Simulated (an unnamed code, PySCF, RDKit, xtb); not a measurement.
# CH3BCuF: a search for the lowest isomer, part 2 of 2

Only the formula CH3BCuF is given. Aim: find the structure of lowest free energy at 1000 K, then its properties.

xtb, the unnamed code and PySCF; isolated molecules.

## (10) c693a at CCSD(T)/def2-TZVP

Contents of input.yaml:

```yaml
basis:
  gaussian:
    orbitals: def2-TZVP
crystal:
  periodic: [false, false, false]
  atoms:
    - {symbol: C, position_ang: [0.178766, -1.439980, -0.255038]}
    - {symbol: B, position_ang: [-0.920615, -0.320292, -0.325296]}
    - {symbol: Cu, position_ang: [-1.313139, 0.878884, 1.184331]}
    - {symbol: F, position_ang: [-1.608151, -0.184773, -1.459571]}
    - {symbol: H, position_ang: [1.153431, -0.981633, -0.015782]}
    - {symbol: H, position_ang: [0.270120, -2.025422, -1.184489]}
    - {symbol: H, position_ang: [-0.042222, -2.120447, 0.584710]}
total_charge: 0
correlation:
  method: ccsd_t
  frozen_orbitals: {C: 1, B: 1, H: 0, F: 1, Cu: 5}
```

Run with:

```bash
$ dft run input.yaml --threads 2 --pin off --max-ram 4350MiB --events-out events.jsonl --progress --plain --runs-dir runs
```

Log (excerpt; [...] marks lines left out):

```text
Warning: RAYON_NUM_THREADS=2 ignored (pool sized by the plan → 2); use --threads N
Functional definition: HF
  name "HF"
[...]
1222 factors; integrals over basis functions are off by at most 1.1e-3 eV
[...]
mean field -49055.61078772 eV, -1802.7604453614 hartree, gradient 3.8e-6 eV, S^2 0.000000; 0 other end points of the search recorded, 0 dependent functions left out
8 core orbitals not correlated: weight in the atoms' cores, before any rotation towards them, 1.000 or more for the frozen orbitals, at most 0.000 for the correlated occupied ones
reference -49055.61078772 eV, -1802.7604453614 hartree; 18, 18 occupied and 130, 130 virtual orbitals, 1222 factors
second order -33.40946233 eV of doubles, -0.00000000 eV of singles
cycle   1  -28.60388186 eV  change     4.8e0 eV  update   2.6e-1
[...]
cycle  18  -30.86743379 eV  change    4.1e-6 eV  update   3.4e-6
perturbative correction -1.05842288 eV, -0.0388963234 hartree
Total energy: -49087.53664439 eV, -1803.9336989540 hartree
```

Run time: 55 s. Hardware: 2 threads of Intel Xeon Platinum 8488C (Sapphire Rapids), shared host; peak memory 1.4 GiB.

## (11) Free energies and the winner

Energies in kcal/mol from c061a; G adds the thermal terms to the CCSD(T)/def2-TZVP energy. The columns left of the relaxed level are at the tight-binding geometries.

| label | SMILES | spin | GFN2-xTB | HF/STO-3G | r2SCAN-D4/def2-SVP | PBE0-D3(BJ)/def2-SVP | HF/def2-TZVP | MP2/def2-TZVP | CCSD(T)/def2-TZVP | G | share at equilibrium | T1 |
| --- | --- | --- | --- | --- | --- | --- | --- | --- | --- | --- | --- | --- |
| c061a | [F][BH][CH2][Cu] ‡ | singlet | 0.0 | 0.0 | 0.0 | 0.0 | 0.0 | 0.0 | 0.0 | 0.0 | 79.9 % | 0.025 |
| c693a | C[B](F)[Cu] | singlet | 6.4 | 18.3 | 5.3 | 4.9 | 9.8 | 6.1 | 5.0 | 2.7 | 20.1 % | 0.027 |
| c660 | [F][B]1[CH2][CuH]1 ‡ | singlet | -5.3 | 51.0 | 22.8 | 31.0 | 49.3 | 24.8 | 31.5 | 27.5 | < 0.1 % | 0.026 |

‡ marks the bonded skeleton alone, with all bonds drawn single: no Lewis structure was assigned that passes a check against the bond lengths.

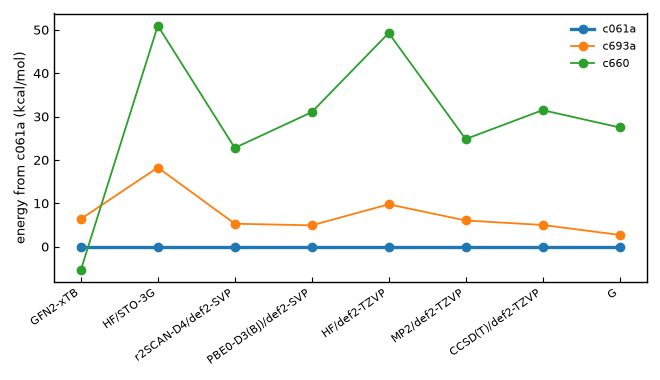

The finalists at each level, measured from c061a.

Lowest found: c061a, `[F][BH][CH2][Cu]` ‡, a singlet of point group C1. Bond lengths: C1–B2 1.519 Å, C1–Cu3 1.929 Å, B2–F4 1.348 Å, C1–H5 1.100 Å, C1–H6 1.100 Å, B2–H7 1.219 Å. Angles: C1–B2–F4 121.5°, B2–C1–Cu3 90.1°, C1–B2–H7 123.2°, F4–B2–H7 115.3°, B2–C1–H5 118.0°, B2–C1–H6 119.6°, Cu3–C1–H5 102.7°, Cu3–C1–H6 107.5°, H5–C1–H6 113.4°.

```xyz
7

C    -0.2771   -0.5775    0.4331
B    -0.4385   -0.8248   -1.0572
Cu    0.0338   -2.4604    0.7144
F    -1.6523   -1.0140   -1.6123
H     0.6614   -0.1220    0.7822
H    -1.1524   -0.2926    1.0354
H     0.5005   -0.8628   -1.8336
```

‡ marks the bonded skeleton alone, with all bonds drawn single: no Lewis structure was assigned that passes a check against the bond lengths.

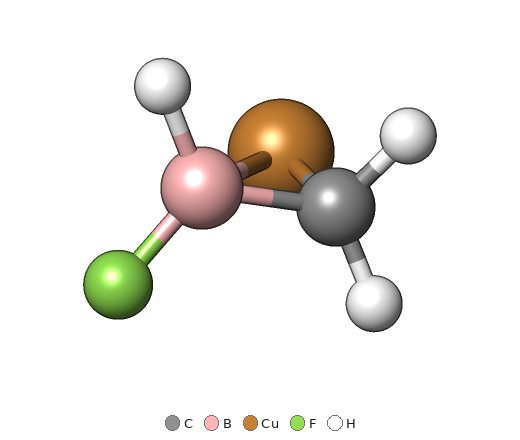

The lowest structure found, seen from a chosen angle (carbon grey, boron pink, copper orange, fluorine green, hydrogen white).

## (12) Density, orbitals and dipole (PBE0/def2-TZVPD)

Contents of input.yaml:

```yaml
crystal:
  periodic: [false, false, false]
  atoms:
    - {symbol: C, position_ang: [-0.277061, -0.577467, 0.433104]}
    - {symbol: B, position_ang: [-0.438530, -0.824772, -1.057180]}
    - {symbol: Cu, position_ang: [0.033817, -2.460375, 0.714364]}
    - {symbol: F, position_ang: [-1.652337, -1.013987, -1.612284]}
    - {symbol: H, position_ang: [0.661354, -0.122028, 0.782230]}
    - {symbol: H, position_ang: [-1.152362, -0.292603, 1.035425]}
    - {symbol: H, position_ang: [0.500487, -0.862810, -1.833551]}
basis:
  gaussian:
    orbitals: def2-TZVPD
hamiltonian:
  xc: pbe0
output: {forces: true, orbitals: {seedname: orbitals}}
```

Run with:

```bash
$ dft run input.yaml --threads 2 --pin off --max-ram 4350MiB --events-out events.jsonl --progress --plain --runs-dir runs
```

Log (excerpt; [...] marks lines left out):

```text
Warning: RAYON_NUM_THREADS=2 ignored (pool sized by the plan → 2); use --threads N
Functional definition: PBE0
  name "PBE0"
[...]
1237 factors; their error is unknown
[...]
mean field -49111.53658205 eV, -1804.8156803952 hartree, gradient 2.7e-5 eV, S^2 0.000000; 0 other end points of the search recorded, 0 dependent functions left out
[...]
reference -49111.53662453 eV, -1804.8156819564 hartree; 26, 26 occupied and 163, 163 virtual orbitals, 1237 factors
Total energy: -49111.53662453 eV, -1804.8156819564 hartree
Atom 0 at    -0.277061    -0.577467     0.433104 Å, force    -0.050700     0.255295     0.032249 eV/Å
Atom 1 at    -0.438530    -0.824772    -1.057180 Å, force     0.260743     0.082768    -0.103625 eV/Å
Atom 2 at     0.033817    -2.460375     0.714364 Å, force     0.015009    -0.103059     0.062557 eV/Å
Atom 3 at    -1.652337    -1.013987    -1.612284 Å, force    -0.007577    -0.007752     0.034914 eV/Å
Atom 4 at     0.661354    -0.122028     0.782230 Å, force    -0.252355    -0.130699    -0.086192 eV/Å
Atom 5 at    -1.152362    -0.292603     1.035425 Å, force     0.248324    -0.096646    -0.134556 eV/Å
Atom 6 at     0.500487    -0.862810    -1.833551 Å, force    -0.213444     0.000093     0.194653 eV/Å
Dipole moment:     0.307655    -0.561187     0.542346 e Å
```

It took 5.4 s on 2 threads of Intel Xeon Platinum 8488C (Sapphire Rapids), shared host.

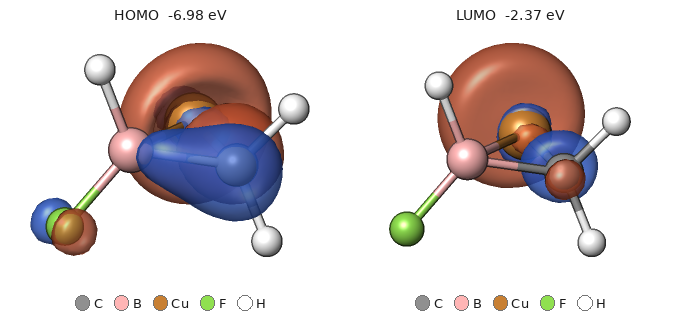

Frontier orbitals of this run, surfaces at ±0.2 Å^-3/2.

## (13) Frequencies after a tight-binding relaxation (GFN2-xTB)

Contents of start.xyz:

```xyz
7
c061a
C     -0.277061    -0.577467     0.433104
B     -0.438530    -0.824772    -1.057180
Cu     0.033817    -2.460375     0.714364
F     -1.652337    -1.013987    -1.612284
H      0.661354    -0.122028     0.782230
H     -1.152362    -0.292603     1.035425
H      0.500487    -0.862810    -1.833551
```

Run with:

```bash
$ xtb start.xyz --gfn 2 --ohess tight
```

Log (excerpt; [...] marks lines left out):

```text
* xtb version 6.7.1
[...]
          :  # basis functions                  25          :
[...]
          :  # electrons                        28          :
[...]
          :  Hamiltonian                  GFN2-xTB          :
[...]
          :  net charge                          0          :
          :  unpaired electrons                  0          :
[...]
   *** convergence criteria satisfied after 14 iterations ***
[...]
   *** GEOMETRY OPTIMIZATION CONVERGED AFTER 10 ITERATIONS ***
[...]
   *** convergence criteria satisfied after 3 iterations ***
[...]
         ::                     SUMMARY                     ::
         :::::::::::::::::::::::::::::::::::::::::::::::::::::
         :: total energy             -13.528694238064 Eh    ::
         :: gradient norm              0.000097802028 Eh/a0 ::
         :: HOMO-LUMO gap              4.989993009880 eV    ::
         ::.................................................::
         :: SCC energy               -13.609022527623 Eh    ::
         :: -> isotropic ES            0.050744709939 Eh    ::
         :: -> anisotropic ES          0.005662895216 Eh    ::
         :: -> anisotropic XC         -0.004300785199 Eh    ::
         :: -> dispersion             -0.003134056357 Eh    ::
         :: repulsion energy           0.080328289559 Eh    ::
         :: add. restraining           0.000000000000 Eh    ::
         :: total charge               0.000000000000 e     ::
         :::::::::::::::::::::::::::::::::::::::::::::::::::::
[...]
        14        2.0000           -0.3700757             -10.0703 (HOMO)
        15                         -0.1866967              -5.0803 (LUMO)
[...]
     #   Z          covCN         q      C6AA      α(0)
     1   6 C        3.613    -0.274    26.715     7.461
     2   5 B        2.784     0.326    16.591     6.810
     3  29 Cu       1.080     0.331   144.209    27.355
     4   9 F        0.722    -0.331    12.684     4.206
     5   1 H        0.925     0.027     2.633     2.538
     6   1 H        0.925     0.037     2.482     2.464
     7   1 H        0.936    -0.118     6.225     3.901
[...]
          | TOTAL ENERGY              -13.528694238075 Eh   |
          | TOTAL ENTHALPY            -13.482009543371 Eh   |
          | TOTAL FREE ENERGY         -13.517648184919 Eh   |
          | GRADIENT NORM               0.000097909966 Eh/α |
[...]
```

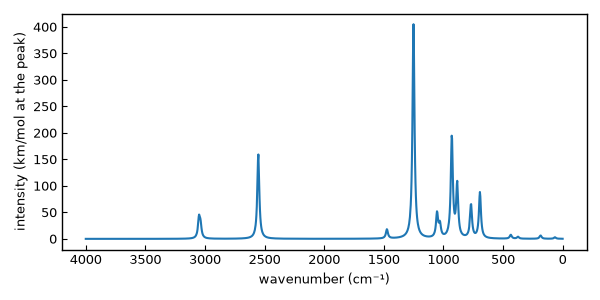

Harmonic infrared spectrum, unscaled, lines broadened by 10 cm⁻¹.

## (14) Electronic excitations (TD-CAM-B3LYP/def2-SVPD)

An in-house driver calls PySCF's response routines at TD-CAM-B3LYP/def2-SVPD; it has no typed input.

Log:

```text
coarse grid: 30520 points
cycle   1  E = -1804.5115009846  dE =  1.527e-01  |g| = 1.572e+00  |ddm| = 3.711e+00
cycle   2  E = -1804.0668923786  dE =  4.446e-01  |g| = 2.127e+00  |ddm| = 4.552e+00
cycle   3  E = -1804.8551296370  dE = -7.882e-01  |g| = 1.194e-01  |ddm| = 2.862e+00
cycle   4  E = -1804.8575385080  dE = -2.409e-03  |g| = 5.017e-02  |ddm| = 1.914e-01
cycle   5  E = -1804.8582103481  dE = -6.718e-04  |g| = 1.150e-02  |ddm| = 8.001e-02
cycle   6  E = -1804.8582690984  dE = -5.875e-05  |g| = 4.765e-03  |ddm| = 2.132e-02
cycle   7  E = -1804.8582793322  dE = -1.023e-05  |g| = 2.577e-03  |ddm| = 1.071e-02
cycle   8  E = -1804.8582826330  dE = -3.301e-06  |g| = 7.961e-04  |ddm| = 6.319e-03
final grid: 63176 points
cycle   9  E = -1804.8583256656  dE = -1.132e-07  |g| = 1.199e-03  |ddm| = 3.380e-03
cycle  10  E = -1804.8583251531  dE =  5.124e-07  |g| = 2.461e-03  |ddm| = 4.406e-03
cycle  11  E = -1804.8583259452  dE = -7.921e-07  |g| = 1.454e-04  |ddm| = 3.031e-03
cycle  12  E = -1804.8583259584  dE = -1.311e-08  |g| = 9.762e-05  |ddm| = 3.385e-04
cycle  13  E = -1804.8583259694  dE = -1.101e-08  |g| = 2.324e-05  |ddm| = 5.736e-04
cycle  14  E = -1804.8583259697  dE = -3.729e-10  |g| = 7.337e-06  |ddm| = 1.003e-04
converged SCF energy = -1804.8583259697

Static polarisability (au): isotropic 55.643, principal 45.680 50.882 70.366

Singlet excitations
state   eV       nm        f      main configurations
  1   3.0548    405.9   0.05641   H->L 0.73, H-1->L 0.11, H-6->L 0.10
  2   3.4220    362.3   0.00107   H-2->L 0.48, H-4->L 0.22, H-1->L 0.12
  3   3.4394    360.5   0.00193   H-3->L 0.49, H-1->L 0.17, H-2->L 0.10
  4   3.4612    358.2   0.00591   H-3->L 0.40, H-1->L 0.24, H-5->L 0.15
  5   3.5219    352.0   0.00297   H-4->L 0.65, H-2->L 0.23
  6   5.1537    240.6   0.12317   H-5->L 0.48, H-1->L 0.21, H->L 0.15
  7   5.4440    227.7   0.16460   H->L+1 0.77, H-3->L+1 0.10
  8   5.7287    216.4   0.07708   H->L+2 0.63, H-4->L+1 0.10, H-2->L+1 0.09

Triplet excitations (Tamm-Dancoff, eV): 2.3813 3.0809 3.1487
```

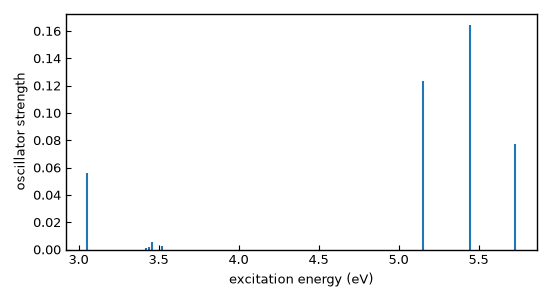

Vertical excitations as sticks.

The roots found:

| excited state | energy (eV) | strength |
| --- | --- | --- |
| 1 | 3.055 | 0.0564 |
| 2 | 3.422 | 0.0011 |
| 3 | 3.439 | 0.0019 |
| 4 | 3.461 | 0.0059 |
| 5 | 3.522 | 0.0030 |
| 6 | 5.154 | 0.1232 |
| 7 | 5.444 | 0.1646 |
| 8 | 5.729 | 0.0771 |

## (15) NMR shieldings (GIAO PBE0/pcSseg-1)

An in-house driver calls PySCF's response routines at GIAO PBE0/pcSseg-1; it has no typed input.

Log:

```text
coarse grid: 30520 points
cycle   1  E = -1803.1112038578  dE =  1.177e+00  |g| = 3.929e+00  |ddm| = 2.760e+00
cycle   2  E = -1797.4383996368  dE =  5.673e+00  |g| = 7.934e+00  |ddm| = 5.472e+00
cycle   3  E = -1804.3150805465  dE = -6.877e+00  |g| = 1.542e+00  |ddm| = 4.487e+00
cycle   4  E = -1804.3767345479  dE = -6.165e-02  |g| = 1.013e+00  |ddm| = 1.509e+00
cycle   5  E = -1804.5528700817  dE = -1.761e-01  |g| = 9.539e-02  |ddm| = 8.639e-01
cycle   6  E = -1804.5545634808  dE = -1.693e-03  |g| = 8.243e-02  |ddm| = 2.026e-01
cycle   7  E = -1804.5560286760  dE = -1.465e-03  |g| = 1.441e-02  |ddm| = 6.596e-02
cycle   8  E = -1804.5560590203  dE = -3.034e-05  |g| = 4.572e-03  |ddm| = 1.348e-02
cycle   9  E = -1804.5560640762  dE = -5.056e-06  |g| = 1.937e-03  |ddm| = 4.756e-03
final grid: 63176 points
cycle  10  E = -1804.5561173953  dE =  1.565e-06  |g| = 4.398e-03  |ddm| = 4.317e-03
cycle  11  E = -1804.5561062880  dE =  1.111e-05  |g| = 1.177e-02  |ddm| = 7.254e-03
cycle  12  E = -1804.5561197328  dE = -1.344e-05  |g| = 1.087e-03  |ddm| = 4.639e-03
cycle  13  E = -1804.5561199966  dE = -2.638e-07  |g| = 1.229e-04  |ddm| = 8.574e-04
cycle  14  E = -1804.5561199996  dE = -3.028e-09  |g| = 4.737e-05  |ddm| = 1.156e-04
cycle  15  E = -1804.5561200005  dE = -9.186e-10  |g| = 1.805e-05  |ddm| = 9.846e-05
converged SCF energy = -1804.5561200005

GIAO shielding tensors (ppm)
atom      isotropic    diamagn.    paramagn.     s11        s22        s33       span
  0 C      156.762     252.350     -95.588     99.371    181.217    189.698     90.326
  1 B       60.174     188.721    -128.547      6.121     83.164     91.237     85.116
  2 Cu    1664.004    2404.564    -740.561   1187.626   1461.918   2342.467   1154.841
  3 F      244.624     466.568    -221.944     87.004    175.024    471.845    384.842
  4 H       29.416      30.525      -1.109     24.820     26.755     36.675     11.855
  5 H       29.474      29.695      -0.221     24.318     27.173     36.931     12.613
  6 H       26.081      28.241      -2.161     23.795     24.138     30.309      6.514
```

Isotropic shieldings (absolute, not shifts):

| atoms | shielding (ppm) |
| --- | --- |
| C1 | 156.8 |
| B2 | 60.2 |
| Cu3 | 1664.0 |
| F4 | 244.6 |
| H5 | 29.42 |
| H6 | 29.47 |
| H7 | 26.08 |

## (16) The cation at the same geometry (PBE0/def2-TZVPD)

input.yaml, as its differences from that of step 12:

```diff
@@ -13,4 +13,7 @@
     orbitals: def2-TZVPD
+total_charge: 1
+magnetization:
+  spin_polarized: true
+  initial_magnetization: 1
 hamiltonian:
-  xc: pbe0
-output: {forces: true, orbitals: {seedname: orbitals}}
+  xc: {name: PBE0}
```

Run with:

```bash
$ dft run input.yaml --threads 2 --pin off --max-ram 4350MiB --events-out events.jsonl --progress --plain --runs-dir runs
```

Log:

```text
Warning: RAYON_NUM_THREADS=2 ignored (pool sized by the plan → 2); use --threads N
Functional definition: PBE0
  name "PBE0"
  parameter a = 0.25
  parameter kappa = 0.804
  parameter beta = 0.06672455060314922
  exchange = (1 - a)*pbe_x(kappa = kappa, mu = beta*pi^2/3) + a*exact_x
  correlation = pbe_c(beta = beta)
1237 factors; their error is unknown
mean field evaluation 1: about -49080.9448 eV, gradient 1.0e2 eV
mean field evaluation 2: about -48205.7432 eV, gradient 4.2e2 eV
mean field evaluation 4: about -49099.3313 eV, gradient 2.9e1 eV
mean field evaluation 8: about -49102.2622 eV, gradient 9.5e-1 eV
mean field evaluation 16: about -49102.3978 eV, gradient 2.5e-2 eV
mean field evaluation 32: about -49102.3979 eV, gradient 3.7e-5 eV
mean field -49102.39785546 eV, -1804.4798383875 hartree, gradient 3.7e-5 eV, S^2 0.758970; 2 other end points of the search recorded, 0 dependent functions left out
reference -49102.39789696 eV, -1804.4798399124 hartree; 26, 25 occupied and 163, 164 virtual orbitals, 1237 factors
Total energy: -49102.39789696 eV, -1804.4798399124 hartree
```

Wall time 9 s (2 threads of Intel Xeon Platinum 8488C (Sapphire Rapids), shared host); peak memory 0.58 GiB.

Difference from the parent: 9.14 eV.

## (17) The anion at the same geometry (PBE0/def2-TZVPD)

input.yaml, as its differences from that of step 16:

```diff
@@ -13,3 +13,3 @@
     orbitals: def2-TZVPD
-total_charge: 1
+total_charge: -1
 magnetization:
@@ -19 +19,3 @@
   xc: {name: PBE0}
+scf:
+  lower_state_search: off
```

Run with:

```bash
$ dft run input.yaml --threads 2 --pin off --max-ram 4350MiB --events-out events.jsonl --progress --plain --runs-dir runs
```

Log (excerpt; [...] marks lines left out):

```text
Warning: RAYON_NUM_THREADS=2 ignored (pool sized by the plan → 2); use --threads N
Functional definition: PBE0
  name "PBE0"
[...]
1237 factors; their error is unknown
[...]
mean field -49112.34709200 eV, -1804.8454660866 hartree, gradient 6.8e-6 eV, S^2 0.753334; 0 other end points of the search recorded, 0 dependent functions left out
reference -49112.34713681 eV, -1804.8454677333 hartree; 27, 26 occupied and 162, 163 virtual orbitals, 1237 factors
Total energy: -49112.34713681 eV, -1804.8454677333 hartree
Checks for a lower state left out: stability, starts, cluster_reference, orbital_swaps, neighbouring_geometries, increment
```

It took 4.5 s on 2 threads of Intel Xeon Platinum 8488C (Sapphire Rapids), shared host; peak memory 0.52 GiB.

Parent less the species with the added electron: 0.81 eV.

## (18) The triplet at the same geometry (PBE0/def2-TZVPD)

input.yaml, as its differences from that of step 17:

```diff
@@ -13,9 +13,6 @@
     orbitals: def2-TZVPD
-total_charge: -1
 magnetization:
   spin_polarized: true
-  initial_magnetization: 1
+  initial_magnetization: 2
 hamiltonian:
-  xc: {name: PBE0}
-scf:
-  lower_state_search: off
+  xc: pbe0
```

Run with:

```bash
$ dft run input.yaml --threads 2 --pin off --max-ram 4350MiB --events-out events.jsonl --progress --plain --runs-dir runs
```

Log:

```text
Warning: RAYON_NUM_THREADS=2 ignored (pool sized by the plan → 2); use --threads N
Functional definition: PBE0
  name "PBE0"
  parameter a = 0.25
  parameter kappa = 0.804
  parameter beta = 0.06672455060314922
  exchange = (1 - a)*pbe_x(kappa = kappa, mu = beta*pi^2/3) + a*exact_x
  correlation = pbe_c(beta = beta)
1237 factors; their error is unknown
mean field evaluation 1: about -49101.5220 eV, gradient 4.0e1 eV
mean field evaluation 2: about -49087.0433 eV, gradient 6.5e1 eV
mean field evaluation 4: about -49108.7958 eV, gradient 4.2e0 eV
mean field evaluation 8: about -49108.9195 eV, gradient 2.1e-1 eV
mean field evaluation 16: about -49109.0350 eV, gradient 6.8e-3 eV
mean field evaluation 32: about -49109.0350 eV, gradient 3.2e-5 eV
mean field -49109.03503957 eV, -1804.7237504046 hartree, gradient 3.2e-5 eV, S^2 2.003587; 6 other end points of the search recorded, 0 dependent functions left out
reference -49109.03508307 eV, -1804.7237520032 hartree; 27, 25 occupied and 162, 164 virtual orbitals, 1237 factors
Total energy: -49109.03508307 eV, -1804.7237520032 hartree
```

Wall time 18 s (2 threads of Intel Xeon Platinum 8488C (Sapphire Rapids), shared host); peak memory 0.6 GiB.

It lies 2.50 eV above the singlet.

## (19) Stability of the closed-shell solution (PBE0/def2-SVP)

Contents of run.py:

```python
from pyscf import gto, dft

mol = gto.M(
    atom='''
C     -0.277061    -0.577467     0.433104
B     -0.438530    -0.824772    -1.057180
Cu     0.033817    -2.460375     0.714364
F     -1.652337    -1.013987    -1.612284
H      0.661354    -0.122028     0.782230
H     -1.152362    -0.292603     1.035425
H      0.500487    -0.862810    -1.833551
''',
    basis='def2-svp',
    charge=0,
    max_memory=3100,
    verbose=3,
)

mf = dft.RKS(mol)
mf.xc = 'pbe0'
mf = mf.density_fit(auxbasis='def2-universal-jkfit')
mf.max_cycle = 100
mf.grids.level = 3
mf.kernel()
if not mf.converged:
    mf = mf.newton().run(mf.mo_coeff, mf.mo_occ)

etot = mf.e_tot
print(f'total energy: {etot:.8f} hartree')
mo_i, mo_e, stable_i, stable_e = mf.stability(internal=True, external=True, return_status=True)
print('stable: internal', stable_i, 'external', stable_e)
```

Run with:

```bash
$ OMP_NUM_THREADS=2 python run.py
```

Log:

```text
converged SCF energy = -1804.37939257091
total energy: -1804.37939257 hartree
<class 'pyscf.df.df_jk.DFRKS'> wavefunction is stable in the internal stability analysis
<class 'pyscf.df.df_jk.DFRKS'> wavefunction is stable in the real -> complex stability analysis
<class 'pyscf.df.df_jk.DFRKS'> wavefunction is stable in the RHF/RKS -> UHF/UKS stability analysis
stable: internal True external True
```

## (20) Outcome

What follows sums up all 2 parts.

| quantity | value |
| --- | --- |
| lowest structure found | [F][BH][CH2][Cu] ‡, singlet, C1 |
| next finalist | C[B](F)[Cu], singlet, 2.7 kcal/mol higher in G |
| share at equilibrium, among the finalists | 79.9 % |
| funnel | 52 starts, 26 minima at GFN2-xTB, 14 screening runs, 3 relaxed, 3 ranked |
| harmonic wavenumbers, lowest and highest (PBE0-D3(BJ)/def2-SVP) | 101 and 3191 cm⁻¹ |
| rotational constants, same geometry | 0.427, 0.08991, 0.08038 cm⁻¹ |
| dipole moment (PBE0/def2-TZVPD) | 4.03 D |
| HOMO energy (PBE0/def2-TZVPD) | -6.98 eV |
| LUMO energy (PBE0/def2-TZVPD) | -2.37 eV |
| HOMO–LUMO gap (PBE0/def2-TZVPD) | 4.61 eV |
| lowest excitation (TD-CAM-B3LYP/def2-SVPD) | 3.05 eV (f = 0.056) |
| strongest of the states computed, same level | 5.44 eV (f = 0.165) |
| lowest triplet excitation, same level, Tamm-Dancoff | 2.38 eV |
| vertical ionisation energy | 9.14 eV |
| vertical electron affinity | 0.81 eV |
| vertical triplet less singlet | +2.50 eV |

`[F][BH][CH2][Cu]` ‡ comes out lowest. The margin, 2.7 kcal/mol, is modest. HF/STO-3G, r2SCAN-D4/def2-SVP, PBE0-D3(BJ)/def2-SVP, HF/def2-TZVP and MP2/def2-TZVP already put its bonding pattern lowest among the structures in one piece; GFN2-xTB favours the singlet [F][B]1[CH2][CuH]1 ‡. A large T1 diagnostic among the finalists warns that one reference determinant may not suffice. It concerns: the winner; the finalist C[B](F)[Cu] (singlet); the finalist [F][B]1[CH2][CuH]1 ‡ (singlet). One minimum inside the window was never screened. The search is not exhaustive (a finite list of starts, one conformer a finalist), so a lower isomer can't be ruled out. Patterns outside the rules of the enumeration were met only by chance.

‡ marks the bonded skeleton alone, with all bonds drawn single: no Lewis structure was assigned that passes a check against the bond lengths.
